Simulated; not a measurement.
# 1T-NiO2 bilayer (AA) in a perpendicular field

What dipole does a perpendicular field induce in the 1T-NiO2 bilayer (AA), and does the gap follow? A positive field points along +c.

Program: an electronic-structure code. Level of theory: plane-wave DFT, r2SCAN-D4, built-in PAW, in the first sound run; inputs show where later runs differ. Results are calculated unless marked as measured.

## 1. Set-up

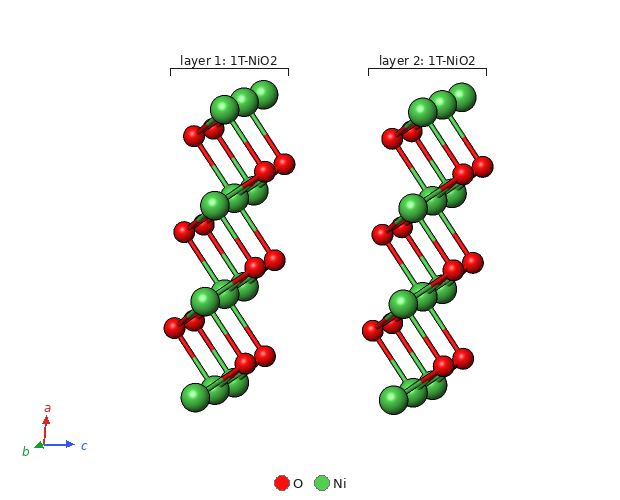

Start, viewed from the side, with the c axis across the page; oxygen red, nickel green. 3×2×1 cells are drawn. Some periodic images of atoms are drawn too.

The cell holds 6 atoms: 4 O and 2 Ni. Cell: a = 2.590 Å, b = 2.590 Å, c = 44.780 Å, α = 90.0°, β = 90.0°, γ = 120.0°. Regions: layer 1: 1T-NiO2, 3 atoms (2 O and 1 Ni); layer 2: 1T-NiO2, 3 atoms (2 O and 1 Ni). Vacuum lies along c.

## 2. Relaxing the slab

The starting cell is a guess, so the in-plane lattice and the atoms are relaxed first, with the slab cut off from its images along the normal.

The input, input.yaml:

```yaml
crystal:
  lattice:
    - [2.589848, 0.0, 0.0]
    - [-1.294924, 2.2428741599, 0.0]
    - [0.0, 0.0, 44.7796383986]
  atoms:
    - { symbol: O, position: [0.6666666667, 0.3333333333, 0.4231834083] }
    - { symbol: Ni, position: [0.0, 0.0, 0.4454013099] }
    - { symbol: O, position: [0.3333333333, 0.6666666667, 0.4676192115] }
    - { symbol: O, position: [0.6666666667, 0.3333333333, 0.5323807885] }
    - { symbol: Ni, position: [0.0, 0.0, 0.5545986901] }
    - { symbol: O, position: [0.3333333333, 0.6666666667, 0.5768165917] }
  periodic: [true, true, false]
kpoints:
  mp_grid: { grid: [12, 12, 1] }
hamiltonian:
  xc: r2scan
  dispersion: d4
scf:
  occupations: { method: fermi_dirac, width: 0.05 }
  convergence: { dr2_threshold: 1.0e-09 }
relax:
  f_tol: 0.004
  max_steps: 90
  cell: {}
output:
  write_potential: true
  write_density: true
  volumetric_format: npy
```

The run is started by

```console
$ dft run input.yaml --threads 4 --pin off --max-ram 6144MiB --backend cpu --events-out ev --progress --plain --runs-dir out
```

Numbers of over 12 decimals in the logs are rounded to 6 here.

Output:

```text
Warning: relax.cell: scf.convergence.dr2_threshold = 1e-9 eV is looser than the 2.10583807038e-10 eV advised for a relaxation that steers and ends on the stress (1e-10 eV for each atom of the cell: 6, times the square of relax.cell.stress_2d_tol = 0.05 N/m over 16.9 Å (the atoms' height at the walk's start and 5 Å past either face), 2.962e-2 GPa, over a crystal's default 0.05). What an SCF threshold leaves in a stress goes as its square root, and in the free energy as the threshold itself, and one threshold admits the most on a small cell: [figures from the program's tests cut] Set scf.convergence.dr2_threshold to 2.10583807038e-10 eV or tighter. [rest of the remark cut]
Engine: dft, aarch64-unknown-linux-gnu
Pseudopotentials: kind: paw
Pseudopotential: O, paw, valence charge 6, recommended cutoff 500 eV (meta_gga), O.paw
Pseudopotential: Ni, paw, valence charge 18, recommended cutoff 500 eV (meta_gga), Ni.paw
Functional definition: r2SCAN
  parameter k0 = 0.174
  parameter k1 = 0.065
  parameter a1 = 4.9479
  exchange = r2scan_x(k0 = k0, k1 = k1, a1 = a1)
  correlation = r2scan_c
Crystal: 6 atoms, lattice volume = 260.112 Å³
Basis set: ecut = 500 eV, 6667 PW (Γ), exchange–correlation on 80×80×1440 points (64 copies of the dense FFT grid, shifted against one another)
Bands: 36, of which v1, the nominal top of the filled ones, is band 30 counted from 1 (29 counted from 0)
Symmetry: 12 space group operations
Space group: P-3m1 (ITA 164), of the structure as read, at distance tolerance 6.4e-5 Å
k-points: 19 of 144
Non-local potential: O, projectors of the file, l = 0: 2, l = 1: 2, l = 2: 1
Non-local potential: Ni, projectors of the file, l = 0: 3, l = 1: 2, l = 2: 3, l = 3: 1
PAW form: soft (Blöchl's): semilocal exchange-correlation on the pseudo side does not see the compensation charge
PAW frozen core: O, regenerated for the run's functional (the file was generated under x = pbe(κ = 0.804, μ = 0.219515), c = pbe(β = 0.066725))
PAW frozen core: Ni, regenerated for the run's functional (the file was generated under x = pbe(κ = 0.804, μ = 0.219515), c = pbe(β = 0.066725))
PAW one-centre angular grid: O, 302 points (default); XC on 160 Gauss nodes
PAW one-centre angular grid: Ni, 590 points (default); XC on 160 Gauss nodes
Initial density: superposition of atomic densities (neutral atoms: chi_scale 0, normalization atom), corrected by the library's trained network
Initial wavefunctions: pseudopotential atomic-orbital guess
Functional: x = r2scan, c = r2scan; τ floored in thin density (d = 2e-4 eV/Å³)
SCF iter   1: F=—  HF=-13959.034202 eV  |F-HF|=—  |Δ(HF+E_count)|=         —  Δρ=1.34e-2  dr2=3.42e-1  dr2_τ=4.02e-1  ethr=1.77e-3  ⟨swp⟩=15.7  Hψ=5201  notcnv=0
preconditioner: auto → Resta (q_TF=auto, 2.137 Å⁻¹)  ε∞=2.6  [insulator: Δε(μ)=2.056 eV  Ē_g=12.163 eV  σ=0.050 eV  W_gap=1.00  n_scr=30 (ndim 8)  ℏωp=15.3 eV  f_vac=0.785  D(μ)=0.00/eV (n_scr^D=0)  ε∞_Penn≈2.6  vacuum switching on, ρ_ref=1.1e-2 e/Å³]
SCF iter   2: F=—  HF=-13959.380326 eV  |F-HF|=—  |Δ(HF+E_count)|=   3.46e-1  Δρ=2.24e-2  dr2=8.97e-1  dr2_τ=3.32e-2  ethr=5.70e-4  ⟨swp⟩=5.1  Hψ=2070  notcnv=0  defer=22  recentre
SCF iter   3: F=—  HF=-13959.270973 eV  |F-HF|=—  |Δ(HF+E_count)|=   1.09e-1  Δρ=6.29e-3  dr2=6.79e-2  dr2_τ=1.89e-3  ethr=5.70e-4  ⟨swp⟩=4.0  Hψ=1469  notcnv=0  defer=22
SCF iter   4: F=—  HF=-13959.273296 eV  |F-HF|=—  |Δ(HF+E_count)|=   2.32e-3  Δρ=3.35e-3  dr2=3.46e-2  dr2_τ=2.48e-3  ethr=1.13e-4  ⟨swp⟩=3.7  Hψ=1655  notcnv=0  defer=23
SCF iter   5: F=—  HF=-13959.274838 eV  |F-HF|=—  |Δ(HF+E_count)|=   1.54e-3  Δρ=2.43e-3  dr2=1.30e-2  dr2_τ=5.81e-4  ethr=5.77e-5  ⟨swp⟩=4.3  Hψ=1242  notcnv=0  defer=23
SCF iter   6: F=—  HF=-13959.273082 eV  |F-HF|=—  |Δ(HF+E_count)|=   1.76e-3  Δρ=4.32e-4  dr2=1.51e-4  dr2_τ=2.66e-5  ethr=2.16e-5  ⟨swp⟩=3.4  Hψ=1300  notcnv=0  defer=23
SCF iter   7: F=—  HF=-13959.273206 eV  |F-HF|=—  |Δ(HF+E_count)|=   1.25e-4  Δρ=1.00e-4  dr2=1.85e-5  dr2_τ=1.25e-6  ethr=2.52e-7  ⟨swp⟩=4.1  Hψ=1884  notcnv=0  defer=23
SCF iter   8: F=—  HF=-13959.273240 eV  |F-HF|=—  |Δ(HF+E_count)|=   3.37e-5  Δρ=3.06e-5  dr2=2.36e-6  dr2_τ=2.16e-7  ethr=3.08e-8  ⟨swp⟩=2.8  Hψ=1362  notcnv=0  defer=23
SCF iter   9: F=—  HF=-13959.273288 eV  |F-HF|=—  |Δ(HF+E_count)|=   4.75e-5  Δρ=1.54e-5  dr2=4.91e-7  dr2_τ=2.71e-8  ethr=3.93e-9  ⟨swp⟩=3.2  Hψ=1464  notcnv=0  defer=23
SCF iter  10: F=—  HF=-13959.273288 eV  |F-HF|=—  |Δ(HF+E_count)|=   3.68e-7  Δρ=6.95e-6  dr2=1.13e-7  dr2_τ=3.89e-9  ethr=8.18e-10  ⟨swp⟩=3.2  Hψ=1409  notcnv=0  defer=23
SCF iter  11: F=—  HF=-13959.273288 eV  |F-HF|=—  |Δ(HF+E_count)|=   7.08e-9  Δρ=1.38e-6  dr2=3.15e-9  dr2_τ=2.47e-10  ethr=1.89e-10  ⟨swp⟩=3.4  Hψ=1352  notcnv=0  defer=23
SCF iter  12: F=—  HF=-13959.273288 eV  |F-HF|=—  |Δ(HF+E_count)|=   3.94e-9  Δρ=5.36e-7  dr2=1.26e-9  dr2_τ=3.96e-11  ethr=1.67e-12  ⟨swp⟩=13.7  Hψ=6301  notcnv=0
SCF iter  13: F=-13959.273288 eV  HF=-13959.273288 eV  |F-HF|=4.35e-10  |Δ(HF+E_count)|=  1.40e-10  Δρ=2.16e-7  dr2=3.02e-10  dr2_τ=1.68e-11  ethr=1.67e-12  ⟨swp⟩=10.8  Hψ=4965  notcnv=0
SCF 1 converged in 13 iterations: F = -13959.273288 eV  dr2 = 3.02e-10
  greatest PAW one-centre occupation: 1.000 electrons in one spin orbital (limit 2), on the Ni atom at site 4 (counted from 0), in its partial waves of l = 0
relax step   1: F+E_penalty+E_count = -13959.27328798 eV  Δ(F+E_penalty+E_count) = +0.000e0 eV  max|allowed force component| = 7.178e-1 eV/Å  Δτ_max = 0.0000 Å  P = +39.648 N/m  Ω = 260.112 Å³  fix = [c, alpha, beta]  reactions: c +0.000 N/m  (13 SCF iters, accepted)
Crystal: 6 atoms, lattice volume = 276.835 Å³
Basis set: ecut = 500 eV, 6967 PW (Γ), exchange–correlation on 80×80×1440 points (64 copies of the dense FFT grid, shifted against one another)
Initial density: handed on by an earlier stage of this run
Initial wavefunctions: those handed on with the density
iter 1 solved again at ethr=1.60e-3 eV; its pass at ethr=3.10e-3 eV (dr2=9.61e-1 eV) is discarded
SCF iter   1: F=—  HF=-13957.035354 eV  |F-HF|=—  |Δ(HF+E_count)|=         —  Δρ=4.19e-2  dr2=9.56e-1  dr2_τ=6.85e0  ethr=1.60e-3  ⟨swp⟩=1.9  Hψ=5047  notcnv=0
preconditioner: auto → Resta (q_TF=auto, 2.115 Å⁻¹)  ε∞=2.6  [insulator: Δε(μ)=1.718 eV  Ē_g=11.757 eV  σ=0.050 eV  W_gap=1.00  n_scr=30 (ndim 8)  ℏωp=14.8 eV  f_vac=0.798  D(μ)=0.00/eV (n_scr^D=0)  ε∞_Penn≈2.6  vacuum switching on, ρ_ref=1.0e-2 e/Å³]
SCF iter   2: F=—  HF=-13959.677772 eV  |F-HF|=—  |Δ(HF+E_count)|=    2.64e0  Δρ=3.02e-2  dr2=2.50e0  dr2_τ=1.65e-1  ethr=1.59e-3  ⟨swp⟩=4.4  Hψ=1620  notcnv=0  defer=2  recentre
[...]
relax step   9: F+E_penalty+E_count = -13960.16113132 eV  Δ(F+E_penalty+E_count) = -1.113e-2 eV  max|allowed force component| = 1.153e-3 eV/Å  Δτ_max = 0.0000 Å  P = +0.119 N/m  Ω = 298.102 Å³  fix = [c, alpha, beta]  reactions: c +0.000 N/m  stress off target by 1.19e-1 N/m on what of the cell is left free  SCF on the basis re-selected at this cell (its energy is not comparable with the rows above)  (11 SCF iters)
relax step  10: F+E_penalty+E_count = -13960.16110744 eV  Δ(F+E_penalty+E_count) = +2.388e-5 eV  max|allowed force component| = 8.790e-5 eV/Å  Δτ_max = 0.0009 Å  P = +0.001 N/m  Ω = 298.279 Å³  energy of the carried Pulay correction = -3.940e-5 eV  fix = [c, alpha, beta]  reactions: c +0.000 N/m  (8 SCF iters, accepted)
iter 1 solved again at ethr=1.64e-7 eV; its pass at ethr=3.10e-3 eV (dr2=9.82e-5 eV) is discarded
SCF iter   1: F=—  HF=-13960.160974 eV  |F-HF|=—  |Δ(HF+E_count)|=         —  Δρ=1.49e-5  dr2=1.48e-8  dr2_τ=1.81e-9  ethr=1.64e-7  ⟨swp⟩=6.4  Hψ=7848  notcnv=0
eigensolver tolerance schedule: the retry pair's looser diagonalisation over-reported the residual by 6650.32 of it (diagonalisation noise at 0.54 of the residual, at the tolerance the schedule requests for it); recorded, not acted on — ethr = c·dr2/N_el stays at c = 1.0e-1
preconditioner: auto → Resta (q_TF=auto, 2.088 Å⁻¹)  ε∞=2.6  [insulator: Δε(μ)=1.536 eV  Ē_g=11.356 eV  σ=0.050 eV  W_gap=1.00  n_scr=28 (ndim 8)  ℏωp=14.3 eV  f_vac=0.798  D(μ)=0.00/eV (n_scr^D=0)  ε∞_Penn≈2.6  vacuum switching on, ρ_ref=9.4e-3 e/Å³]
SCF iter   2: F=—  HF=-13960.161099 eV  |F-HF|=—  |Δ(HF+E_count)|=   1.25e-4  Δρ=7.48e-6  dr2=4.54e-9  dr2_τ=2.03e-7  ethr=2.46e-11  ⟨swp⟩=6.3  Hψ=3219  notcnv=0
SCF iter   3: F=—  HF=-13960.161132 eV  |F-HF|=—  |Δ(HF+E_count)|=   3.32e-5  Δρ=3.42e-6  dr2=1.28e-8  dr2_τ=4.31e-9  ethr=7.56e-12  ⟨swp⟩=4.4  Hψ=2169  notcnv=0  recentre
SCF iter   4: F=—  HF=-13960.161142 eV  |F-HF|=—  |Δ(HF+E_count)|=   9.82e-6  Δρ=1.29e-6  dr2=3.77e-9  dr2_τ=3.70e-10  ethr=7.56e-12  ⟨swp⟩=4.2  Hψ=1927  notcnv=0
iter 5 met the thresholds in force, and the SCF goes on: an eigenvalue changes by 5.47 meV, over its tolerance of 1.08 meV (output.eigenvalues, Limitations)
SCF iter   5: F=-13960.161143 eV  HF=-13960.161143 eV  |F-HF|=1.43e-8  |Δ(HF+E_count)|=   1.24e-6  Δρ=1.27e-7  dr2=6.77e-11  dr2_τ=1.24e-11  ethr=1.67e-12  ⟨swp⟩=20.4  Hψ=6677  notcnv=0
iter 6 met the thresholds in force, and the SCF goes on: an eigenvalue changes by 4.44 meV, over its tolerance of 1.03 meV (output.eigenvalues, Limitations)
SCF iter   6: F=-13960.161143 eV  HF=-13960.161143 eV  |F-HF|=4.60e-9  |Δ(HF+E_count)|=   8.87e-9  Δρ=1.73e-7  dr2=9.67e-11  dr2_τ=2.98e-12  ethr=1.00e-12  ⟨swp⟩=11.7  Hψ=4916  notcnv=0
Mixer restart at iter 6: flushing history
SCF iter   7: F=-13960.161143 eV  HF=-13960.161143 eV  |F-HF|=7.91e-9  |Δ(HF+E_count)|=   6.25e-9  Δρ=1.34e-6  dr2=7.64e-9  dr2_τ=2.21e-10  ethr=1.00e-12  ⟨swp⟩=2.6  Hψ=1290  notcnv=0  κ⁻¹=1.0e0(r=1)
SCF iter   8: F=-13960.161143 eV  HF=-13960.161143 eV  |F-HF|=4.06e-10  |Δ(HF+E_count)|=   1.02e-9  Δρ=2.17e-7  dr2=1.85e-10  dr2_τ=3.84e-12  ethr=1.00e-12  ⟨swp⟩=13.4  Hψ=5985  notcnv=0
SCF 11 converged in 8 iterations: F = -13960.161143 eV  dr2 = 1.85e-10
relax step  11: F+E_penalty+E_count = -13960.16114296 eV  Δ(F+E_penalty+E_count) = -3.552e-5 eV  max|allowed force component| = 4.995e-5 eV/Å  Δτ_max = 0.0000 Å  P = +0.001 N/m  Ω = 298.279 Å³  fix = [c, alpha, beta]  reactions: c +0.000 N/m  stress off target by 7.24e-4 N/m on what of the cell is left free  SCF on the basis re-selected at this cell (its energy is not comparable with the rows above)  (8 SCF iters)
basis re-selected at this cell: Δ(F+E_penalty+E_count) = -3.552e-5 eV, ΔP = -0.000 N/m vs the last step (what re-selecting the basis moved, of the pressure what is left beyond the Pulay correction that the steps carried, after the strain that the cell walked since its last selection, with what the two solves' SCF thresholds leave and, on support functions, any second-order correction that the steps lacked; it is no m [...]
WARN: The output density's exchange-correlation potential varies sharply where the density is thin. Do not read a vacuum level from v_tot or v_xc, or from such a field of the output density. On a cell that repeats whose density bears no net charge and no dipole along the vacuum's axis use v_es (v_loc + v_h of the components); under efield.dipole_correction with no amplitude use v_es + v_field, which holds any externa [...]
SCF converged after 8 iterations
an eigenvalue changed by more than its tolerance at an iteration that met the thresholds in force, so the SCF went on 2 times, its first undamped step at iteration 6: the last check found none over its tolerance
Free energy (F): -13960.161143 eV
Harris-Foulkes:  -13960.161143 eV  (|F-HF|=4.06e-10)
Internal energy: -13960.161143 eV  (E = F + TS)
E sigma→0 (E₀):  -13960.161143 eV
Entropy (-TS):   -0.000000 eV (-0.000 meV/atom)
Fermi energy:    -7.764451 eV
--- Per-component energies (eV) ---
  E_band       = -2007.374011
  E_kinetic    = 1251.636576
  E_local      = -428095.216701  (includes V_loc(G=0)·N_el)
  E_nonlocal   = 1447.486971
  E_hartree    = 212608.092821
  E_xc         = -449.438503
  E_vxc        = -653.923168  (∫ρ·V_xc dr)
  E_paw        = -3901.177413  (= ΣΔE_a)
  E_vpaw       = -1217.790640  (= ΣTr[D̂ρ^β])
  E_aug_tail   = 0.004330  (compensation charges beyond the density's cutoff)
  E_vtau       = 44.246767  (kinetic-family band-sum trace: ∫τ·v_τ [+ j·A + Jᵃ·Aᵃ] dr)
  E_ewald      = 203179.557603
  E_disp       = -0.378927  (pairwise vdW)
  E_core_change = -0.727901  (= ΣΔE_core)
  E_smearing   = -0.000000  (= −TS)
  E_closure    = -0.000000  (closes the sum)
  Σ components = -13960.161143   (vs F -13960.161143, Δ=0.00e0)
--- Forces (eV/Å), atoms counted from 1 ---
  atom   1  O      0.00000000     0.00000000    -0.00000276
  atom   2  Ni    -0.00000000    -0.00000000    -0.00004114
  atom   3  O      0.00000000    -0.00000000     0.00004995
  atom   4  O      0.00000000     0.00000000    -0.00004995
  atom   5  Ni    -0.00000000     0.00000000     0.00004114
  atom   6  O      0.00000000    -0.00000000     0.00000276
  max |Σ_I F_I| component: 2.30e-17 eV/Å
--- 2D stress c σ (N/m, compression-positive) ---
        0.000724      -0.000000       0.000000
       -0.000000       0.000724      -0.000000
        0.000000      -0.000000       0.000000
  P = ½ c Tr σ = 0.0007 N/m
--- Band table (eV; the first three rows and the last of 19) ---
  k-point 0: bands = [... 26 lower, -9.4259, -9.4259, -8.9452, -8.6754, -5.7732, -5.7732, -5.7400, -5.7400, ... 2 higher]
  k-point 1: bands = [... 26 lower, -9.3389, -9.3104, -8.8556, -8.5708, -6.0058, -5.9859, -5.8252, -5.7882, ... 2 higher]
  k-point 2: bands = [... 26 lower, -9.2459, -9.0953, -8.8573, -8.5655, -6.5600, -6.4966, -5.9301, -5.8858, ... 2 higher]
  k-point 18: bands = [... 26 lower, -9.5014, -9.5014, -9.4161, -9.4161, -6.6220, -6.6220, -6.4301, -6.4301, ... 2 higher]
  the weakly bound empty levels are not read free of the cell's end (no_gap_told)
--- Relaxed structure (9 steps of the walk, 8 accepted, 2 SCFs on fresh bases) ---
  F+E_penalty+E_count = -13960.16114296 eV   max|allowed force component| = 4.995e-5 eV/Å   (the final SCF, on the basis selected at the relaxed cell)
  cell:  # Å, volume = 298.2792 Å³
    - [2.773357, 0.0, 0]
    - [-1.386679, 2.401798, 0]
    - [0, 0, 44.7796383986]
  atoms:
    - { symbol: O, position: [0.666667, 0.333333, 0.429678] }
    - { symbol: Ni, position: [6.7533768988760194e-18, 0, 0.450678] }
    - { symbol: O, position: [0.333333, 0.666667, 0.471636] }
    - { symbol: O, position: [0.666667, 0.333333, 0.528364] }
    - { symbol: Ni, position: [-6.7533768988760156e-18, 0, 0.549322] }
    - { symbol: O, position: [0.333333, 0.666667, 0.570322] }
```

It took 2 min on 4 threads of Arm Neoverse V1, shared host; peak memory 1.6 GiB; 7.6 min of CPU time.

This run has no spin polarisation, although Ni can carry a moment.

Relaxation path:

```
step  energy less that of the first step (eV)  largest force component (eV/Å)  volume (Å³)
   1                                   0.0000                          0.7178       260.11
   2                                  -0.6261                          0.4011       276.84
   3                                  -0.8690                          0.1372       294.42
   4                                  -0.8645                          0.2415       294.29
   5                                  -0.8748                          0.0145       296.04
   6                                  -0.8765                          0.0142       298.06
   7                                  -0.8767                          0.0015       298.13
   8                                  -0.8767                          0.0001       298.10
  9*                                  -0.8878                          0.0012       298.10
  10                                  -0.8878                          0.0001       298.28
 11*                                  -0.8879                          0.0001       298.28
```

Relaxation steps marked * repeat the geometry before them on a plane-wave basis chosen anew for their cell, so energy and pressure can jump there. Relaxation step 4 was tried and not accepted.

Forces are held to the 12 operations that the run works with; a distortion that breaks them can't arise in this run.

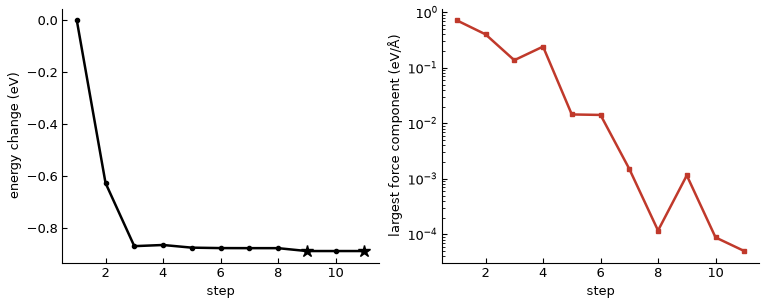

Energy and largest force along the relaxation. Stars mark steps on a basis chosen anew.

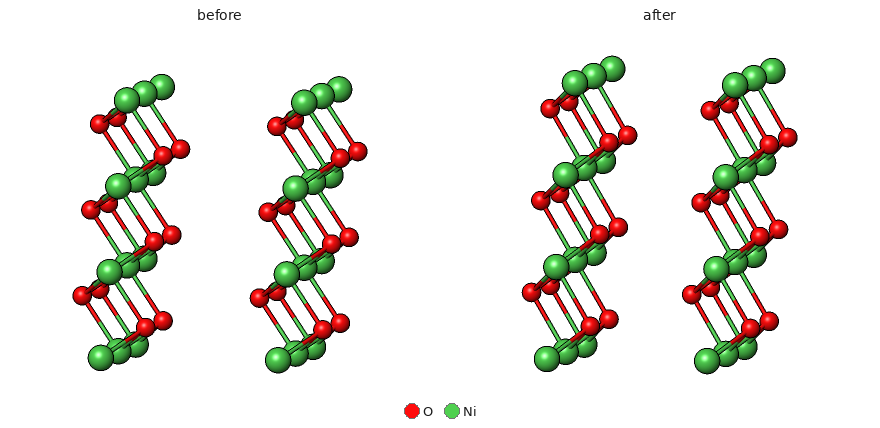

The structure before and after the relaxation, drawn at the same scale.

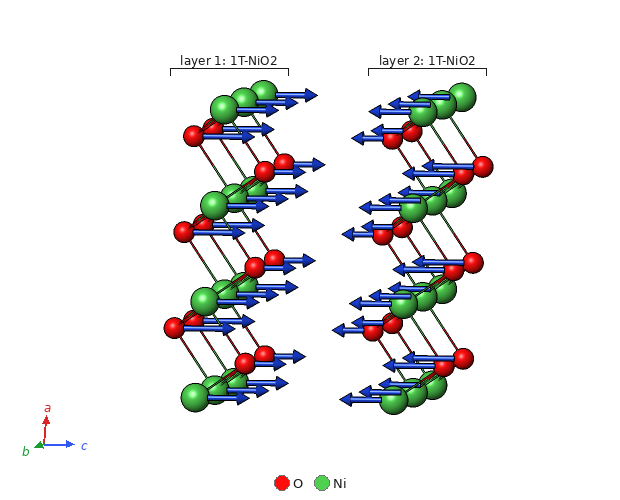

Displacements in the relaxation, exaggerated, measured against the changing cell; the longest in the cell stands for 0.29 Å. 3×2×1 cells are drawn. Some periodic images of atoms are drawn too.

```
cell as run  before  after  change
      a (Å)   2.590  2.773  +7.1 %
      b (Å)   2.590  2.773  +7.1 %
```

The atoms that moved most (Å, along periodic axes as changes of fractional coordinates times the final cell, across vacuum about the mean position):

```
atom     dx     dy      dz  length
  O6  0.000  0.000  -0.291   0.291
  O1  0.000  0.000   0.291   0.291
 Ni5  0.000  0.000  -0.236   0.236
 Ni2  0.000  0.000   0.236   0.236
  O3  0.000  0.000   0.180   0.180
  O4  0.000  0.000  -0.180   0.180
```

The relaxed structure:

```xyz
6
Lattice="2.7734 0.0000 0.0000 -1.3867 2.4018 0.0000 0.0000 0.0000 44.7796" Properties=species:S:1:pos:R:3
O     1.3867    0.8006   19.2408
Ni    0.0000    0.0000   20.1812
O     0.0000    1.6012   21.1197
O     1.3867    0.8006   23.6600
Ni    0.0000    0.0000   24.5984
O     0.0000    1.6012   25.5388
```

The lattice constant a goes from 2.590 to 2.773 Å.

(Continued in part 2 of 4.)

[Logs are printed without paths, hosts, clocks, repeated set-up lines and the standing remarks that a program may print on its own settings, such as how far it seeks lower states.]

[Hosts, paths, dates, database ids (printed as entryN), source tags and the programs' standing remarks are cut or masked in the printed files.]

[Maps of the electrostatic potential energy from the program leave out the sawtooth potential of an applied field or a dipole correction, so their vacuum need not be flat; planar profiles and work functions include it.]
